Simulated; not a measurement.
# Photoemission of amorphous Ga2O3, part 5 of 7

Wanted: XPS lines and valence band of amorphous Ga2O3, from a random start taken through short hot and cool dynamics.

DFT, PBE, plane-wave PAW, scalar-relativistic; PAW set soft_1.

So far. Step 5 (Dynamics at 300 K): Beyond half the shortest lattice vector, 3.7 Å, g(r) counts periodic images.

## Step 6: Relaxation

The quenched cell is relaxed to a local minimum.

File input.yaml:

```yaml
crystal:
  lattice:
    - [7.4356147782, 0.0, 0.0]
    - [0.0, 7.4356147782, 0.0]
    - [0.0, 0.0, 7.4356147782]
  atoms:
    - { symbol: Ga, position: [0.4439439972, 0.3436080174, 0.5555239119] }
    - { symbol: Ga, position: [0.1788061555, 1.1595238437, 0.8948156793] }
    - { symbol: Ga, position: [-0.3386093751, 1.0201641054, 0.6889566384] }
    - { symbol: Ga, position: [0.666618413, 0.0716626098, 0.2991493245] }
    - { symbol: Ga, position: [0.780802015, 0.4467003518, 0.8125426325] }
    - { symbol: Ga, position: [0.4467009673, 0.4566628142, 0.112956328] }
    - { symbol: Ga, position: [0.1784169926, 0.7498624147, 0.8240710366] }
    - { symbol: Ga, position: [0.7921562271, 0.732788863, 0.4430048177] }
    - { symbol: Ga, position: [0.2401922336, 1.1011301651, 0.2705102337] }
    - { symbol: Ga, position: [-0.0690970637, 0.3682387803, 0.1908992403] }
    - { symbol: Ga, position: [0.0958797325, 0.7715460452, 1.1459678586] }
    - { symbol: Ga, position: [0.3823371208, 0.7412313216, 0.4624959547] }
    - { symbol: Ga, position: [0.7164637834, 0.7880903908, 1.0200250206] }
    - { symbol: Ga, position: [0.0814600687, 0.434811796, 0.557323424] }
    - { symbol: O, position: [0.2425447489, 0.3166076286, 0.7018749537] }
    - { symbol: O, position: [0.8464953508, -0.006417242, 0.4921817555] }
    - { symbol: O, position: [1.2490946339, 0.9711999558, -0.2376260212] }
    - { symbol: O, position: [0.0482449709, 0.0460434812, 0.0968800401] }
    - { symbol: O, position: [0.6486932166, 0.9998633483, -0.0728154392] }
    - { symbol: O, position: [0.7012743295, 0.2958328266, 0.2272110945] }
    - { symbol: O, position: [0.6298573404, 0.2735619913, 0.6975766151] }
    - { symbol: O, position: [0.4386288945, 0.5219412181, 0.3732008353] }
    - { symbol: O, position: [0.8577120936, 0.5253866414, 0.5939555203] }
    - { symbol: O, position: [0.3436074548, 0.2350241332, 1.0740043155] }
    - { symbol: O, position: [0.4613735943, 0.116745652, 0.4389254925] }
    - { symbol: O, position: [0.9652188885, 0.3277159152, 0.9405243603] }
    - { symbol: O, position: [0.5784357082, 0.7669275535, 0.6157544967] }
    - { symbol: O, position: [0.0915674237, 0.2804369954, 0.3599969914] }
    - { symbol: O, position: [0.1884471252, 0.6501599064, 0.5982538247] }
    - { symbol: O, position: [-0.0673660265, 0.6102920615, 0.2702096533] }
    - { symbol: O, position: [0.6442122411, 0.5436703748, 0.9845209133] }
    - { symbol: O, position: [0.2920899634, 0.6482207918, 0.0385230969] }
    - { symbol: O, position: [0.6200189804, 0.8315015832, 0.2518978346] }
    - { symbol: O, position: [0.9547125766, 0.7372837451, 0.9392929012] }
    - { symbol: O, position: [0.2262446187, 0.8777021644, 0.3353914092] }
kpoints:
  mp_grid: { grid: [2, 2, 2] }
scf:
  occupations: { method: fermi_dirac, width: 0.03 }
  n_extra_bands: 25
hamiltonian:
  xc: pbe
  pseudopotentials: { kind: paw, paw: { folder: soft_1 } }
output:
  forces: true
relax:
  f_tol: 0.05
  max_steps: 60
```

The run is started by

```
> dft run input.yaml --threads 8 --pin off --max-ram 23552MiB --backend cpu --events-out ev --progress --plain --runs-dir out
```

Numbers of over 12 decimals in the logs are rounded to 6 here.

The program printed:

```text
[...]
Crystal: 35 atoms, lattice volume = 411.103 Å³
Basis set: ecut = 420 eV, 8121 PW (Γ), exchange–correlation on 100×100×100 points (8 copies of the dense FFT grid, shifted against one another)
Bands: 179, of which v1, the nominal top of the filled ones, is band 154 counted from 1 (153 counted from 0)
Symmetry: 1 space group operations
[...]
k-points: 8
[...]
SCF iter   1: F=—  HF=-64891.958241 eV  |F-HF|=—  |Δ(HF+E_count)|=         —  Δρ=1.15e-1  dr2=2.87e1  ethr=3.10e-3  ⟨swp⟩=6.0  Hψ=4687  notcnv=0  defer=50
[...]
SCF iter  10: F=-64882.477214 eV  HF=-64882.477209 eV  |F-HF|=4.90e-6  |Δ(HF+E_count)|=   4.12e-6  Δρ=2.53e-5  dr2=3.52e-6  ethr=2.03e-8  ⟨swp⟩=4.0  Hψ=4293  notcnv=0
SCF 1 converged in 10 iterations: F = -64882.477214 eV  dr2 = 3.52e-6
[...]
relax step   1: F+E_penalty+E_count = -64882.47721439 eV  Δ(F+E_penalty+E_count) = +0.000e0 eV  max|allowed force component| = 2.451e0 eV/Å  Δτ_max = 0.0000 Å  (10 SCF iters, dr2 threshold 6.25e-5 eV, accepted)
[...]
SCF iter   7: F=-64883.602716 eV  HF=-64883.602728 eV  |F-HF|=1.15e-5  |Δ(HF+E_count)|=   3.45e-5  Δρ=7.96e-5  dr2=2.09e-5  ethr=1.40e-8  ⟨swp⟩=3.2  Hψ=3937  notcnv=0
SCF 2 converged in 7 iterations: F = -64883.602716 eV  dr2 = 2.09e-5
relax step   2: F+E_penalty+E_count = -64883.60271628 eV  Δ(F+E_penalty+E_count) = -1.126e0 eV  max|allowed force component| = 1.490e0 eV/Å  Δτ_max = 0.1216 Å  (7 SCF iters, dr2 threshold 1.00e-4 eV, accepted)
SCF iter   1: F=—  HF=-64884.369002 eV  |F-HF|=—  |Δ(HF+E_count)|=         —  Δρ=2.77e-2  dr2=1.08e0  ethr=2.67e-3  ⟨swp⟩=4.0  Hψ=3592  notcnv=0  defer=61
[...]
SCF iter   7: F=-64884.086077 eV  HF=-64884.086094 eV  |F-HF|=1.70e-5  |Δ(HF+E_count)|=   6.26e-5  Δρ=9.82e-5  dr2=3.39e-5  ethr=2.84e-8  ⟨swp⟩=4.0  Hψ=4668  notcnv=0
SCF 3 converged in 7 iterations: F = -64884.086077 eV  dr2 = 3.39e-5
relax step   3: F+E_penalty+E_count = -64884.08607709 eV  Δ(F+E_penalty+E_count) = -4.834e-1 eV  max|allowed force component| = 1.975e-1 eV/Å  Δτ_max = 0.2000 Å  (7 SCF iters, dr2 threshold 1.00e-4 eV, accepted)
[...]
relax step   4: F+E_penalty+E_count = -64884.16497971 eV  Δ(F+E_penalty+E_count) = -7.890e-2 eV  max|allowed force component| = 2.232e-1 eV/Å  Δτ_max = 0.2000 Å  (11 SCF iters, accepted)
[...]
relax step   5: F+E_penalty+E_count = -64884.21593692 eV  Δ(F+E_penalty+E_count) = -5.096e-2 eV  max|allowed force component| = 3.777e-1 eV/Å  Δτ_max = 0.1530 Å  (9 SCF iters, dr2 threshold 3.11e-6 eV, accepted)
[...]
relax step   6: F+E_penalty+E_count = -64884.28507984 eV  Δ(F+E_penalty+E_count) = -6.914e-2 eV  max|allowed force component| = 9.180e-2 eV/Å  Δτ_max = 0.1168 Å  (6 SCF iters, dr2 threshold 1.00e-4 eV, accepted)
SCF iter   1: F=—  HF=-64884.299719 eV  |F-HF|=—  |Δ(HF+E_count)|=         —  Δρ=4.58e-3  dr2=2.89e-2  ethr=1.70e-4  ⟨swp⟩=4.1  Hψ=3042  notcnv=0  defer=157
[...]
SCF iter   9: F=-64884.292715 eV  HF=-64884.292715 eV  |F-HF|=1.48e-8  |Δ(HF+E_count)|=   2.78e-8  Δρ=1.85e-6  dr2=1.78e-8  ethr=3.25e-11  ⟨swp⟩=4.0  Hψ=4566  notcnv=0
SCF 7 converged in 9 iterations: F = -64884.292715 eV  dr2 = 1.78e-8
relax step   7: F+E_penalty+E_count = -64884.29271523 eV  Δ(F+E_penalty+E_count) = -7.635e-3 eV  max|allowed force component| = 3.515e-2 eV/Å  Δτ_max = 0.0438 Å  (9 SCF iters, accepted)
SCF converged after 9 iterations
Free energy (F): -64884.292715 eV
[...]
Internal energy: -64884.292715 eV  (E = F + TS)
E sigma→0 (E₀):  -64884.292715 eV
Fermi energy:    7.741556 eV
[...]
--- Forces (eV/Å), atoms counted from 1 ---
  atom   1  Ga    -0.00092848     0.01315222    -0.02386960
  atom   2  Ga     0.00001708    -0.01109243     0.00661699
  atom   3  Ga     0.03515079    -0.01064045     0.02273752
  atom   4  Ga     0.02196139     0.00231488    -0.00934065
  atom   5  Ga    -0.00015172     0.00234781     0.00569060
  atom   6  Ga     0.01352257    -0.00254195     0.00777108
  atom   7  Ga     0.00208871    -0.00024902     0.00460173
  atom   8  Ga    -0.00724418     0.00985093    -0.00341126
  atom   9  Ga    -0.00017718    -0.01137932    -0.00345124
  atom  10  Ga    -0.01415868    -0.01956485     0.00619048
  atom  11  Ga     0.01526975     0.00442812     0.01394224
  atom  12  Ga    -0.00529496     0.01472032    -0.01995991
  atom  13  Ga    -0.02146124     0.01393453     0.00912775
  atom  14  Ga    -0.01432568    -0.00738740    -0.00953552
  atom  15  O      0.00039394     0.00099564    -0.01510372
  atom  16  O      0.00030062    -0.00562614     0.00818927
  atom  17  O     -0.02210914     0.00302762    -0.00736517
  atom  18  O      0.00905271     0.00317373     0.01213603
  atom  19  O     -0.00367489    -0.00538782    -0.01705392
  atom  20  O     -0.00769011     0.00598065    -0.00088341
  atom  21  O      0.00928501     0.01523691    -0.00060770
  atom  22  O     -0.00025769    -0.01468602     0.00223208
  atom  23  O      0.00781864     0.00614263    -0.00328971
  atom  24  O     -0.00547308     0.00197770     0.00262234
  atom  25  O     -0.00666635     0.00819210     0.00574934
  atom  26  O     -0.00044540    -0.00092035    -0.00232396
  atom  27  O     -0.01682935    -0.00697660    -0.00673347
  atom  28  O     -0.00385034     0.00968173     0.00572303
  atom  29  O      0.00729984    -0.00777135     0.01179083
  atom  30  O      0.00162056    -0.00916873     0.00039261
  atom  31  O     -0.00337588    -0.00267458    -0.00704339
  atom  32  O     -0.00212836     0.01339309    -0.00429246
  atom  33  O     -0.00059825    -0.00184591     0.00693750
  atom  34  O      0.03224472    -0.00633469    -0.00668058
  atom  35  O     -0.01911504    -0.00434069     0.00857955
  max |Σ_I F_I| component: 8.53e-5 eV/Å
--- Relaxed structure (7 steps of the walk, 7 accepted, 0 SCFs on fresh bases) ---
  F+E_penalty+E_count = -64884.29271523 eV   max|allowed force component| = 3.515e-2 eV/Å
  atoms:
    - { symbol: Ga, position: [0.429678, 0.332641, 0.543836] }
    - { symbol: Ga, position: [0.181362, 1.170797, 0.883307] }
    - { symbol: Ga, position: [-0.422236, 1.005054, 0.717436] }
    - { symbol: Ga, position: [0.682913, 0.075166, 0.317693] }
    - { symbol: Ga, position: [0.767246, 0.408701, 0.809944] }
    - { symbol: Ga, position: [0.463447, 0.461755, 0.119177] }
    - { symbol: Ga, position: [0.205122, 0.754443, 0.829206] }
    - { symbol: Ga, position: [0.785142, 0.744827, 0.473098] }
    - { symbol: Ga, position: [0.241670, 1.115106, 0.257570] }
    - { symbol: Ga, position: [-0.079197, 0.387064, 0.169338] }
    - { symbol: Ga, position: [0.103063, 0.770370, 1.156556] }
    - { symbol: Ga, position: [0.378693, 0.741963, 0.464114] }
    - { symbol: Ga, position: [0.740099, 0.785777, 1.010068] }
    - { symbol: Ga, position: [0.063118, 0.451603, 0.530286] }
    - { symbol: O, position: [0.214182, 0.304660, 0.668778] }
    - { symbol: O, position: [0.807151, -0.00334644, 0.527740] }
    - { symbol: O, position: [1.312417, 0.973894, -0.223441] }
    - { symbol: O, position: [0.084768, 0.019310, 0.074668] }
    - { symbol: O, position: [0.682976, 1.003611, -0.064537] }
    - { symbol: O, position: [0.697407, 0.299842, 0.221074] }
    - { symbol: O, position: [0.590388, 0.265992, 0.715096] }
    - { symbol: O, position: [0.430224, 0.512147, 0.368610] }
    - { symbol: O, position: [0.837382, 0.525115, 0.601714] }
    - { symbol: O, position: [0.344194, 0.254011, 1.063613] }
    - { symbol: O, position: [0.449760, 0.119480, 0.414483] }
    - { symbol: O, position: [0.969659, 0.331848, 0.930823] }
    - { symbol: O, position: [0.566113, 0.763373, 0.619965] }
    - { symbol: O, position: [0.075083, 0.287800, 0.339869] }
    - { symbol: O, position: [0.196742, 0.647834, 0.611296] }
    - { symbol: O, position: [-0.044289, 0.614689, 0.295614] }
    - { symbol: O, position: [0.647726, 0.554292, 0.974470] }
    - { symbol: O, position: [0.301429, 0.652337, 0.040938] }
    - { symbol: O, position: [0.663463, 0.826572, 0.252529] }
    - { symbol: O, position: [0.971674, 0.716961, 0.933942] }
    - { symbol: O, position: [0.218610, 0.880033, 0.349104] }
```

Run time: 39 s. Hardware: 8 threads of Arm Neoverse V2, shared host; peak memory 2.7 GiB; 4.9 min of CPU time.

The steps of the relaxation:

```csv
step,energy less that of the first step (eV),largest force component (eV/Å)
1,0.0000,2.4513
2,-1.1255,1.4902
3,-1.6089,0.1975
4,-1.6878,0.2232
5,-1.7387,0.3777
6,-1.8079,0.0918
7,-1.8155,0.0351
```

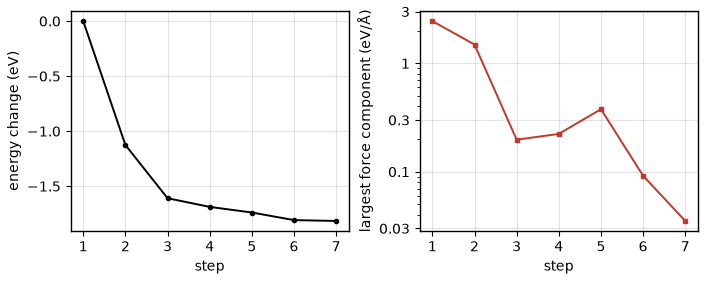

Energy and largest force along the relaxation.

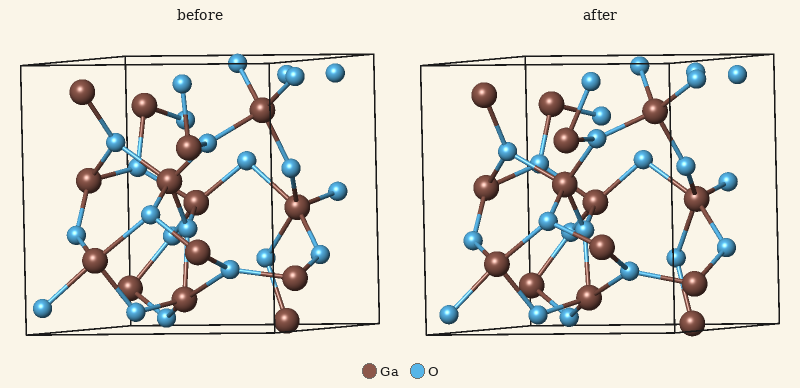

Before and after, at one scale. Bonds to atoms that aren't drawn are left out.

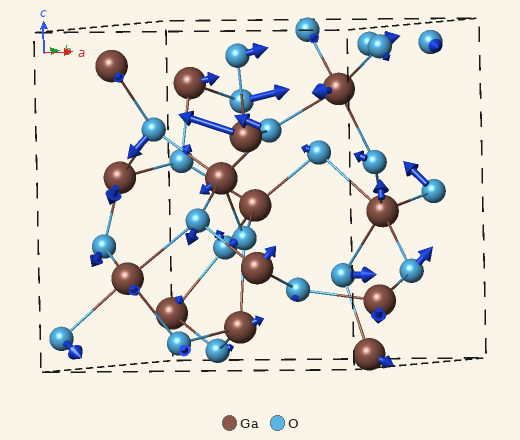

Displacements in the relaxation, exaggerated; the longest in the cell stands for 0.67 Å. Bonds to atoms that aren't drawn are left out. Some periodic images of atoms are drawn too.

The atoms that moved most (Å):

```csv
atom,dx,dy,dz,length
Ga3,-0.622,-0.112,0.212,0.666
O17,0.471,0.020,0.105,0.483
O16,-0.293,0.023,0.264,0.395
O18,0.272,-0.199,-0.165,0.375
O15,-0.211,-0.089,-0.246,0.336
O21,-0.293,-0.056,0.130,0.326
O33,0.323,-0.037,0.005,0.325
Ga5,-0.101,-0.283,-0.019,0.301
```

This step gave:

| Quantity | Value |
| --- | --- |
| free energy | -64884.2927 eV |
| Fermi energy | 7.742 eV |
| gap by band count | 1.725 eV |

The relaxation ends 52 meV an atom lower, with a largest force component of 0.035 eV/Å.

(Continued in part 6 of 7.)

[Logs are printed without paths, hosts, clocks, repeated set-up lines and the standing remarks that a program may print on its own settings, such as how far it seeks lower states.]

[Hosts, paths, dates, database ids (printed as entryN), source tags and the programs' standing remarks are cut or masked in the printed files.]

[Maps of the electrostatic potential energy from the program leave out the sawtooth potential of an applied field or a dipole correction, so their vacuum need not be flat; work functions include it.]
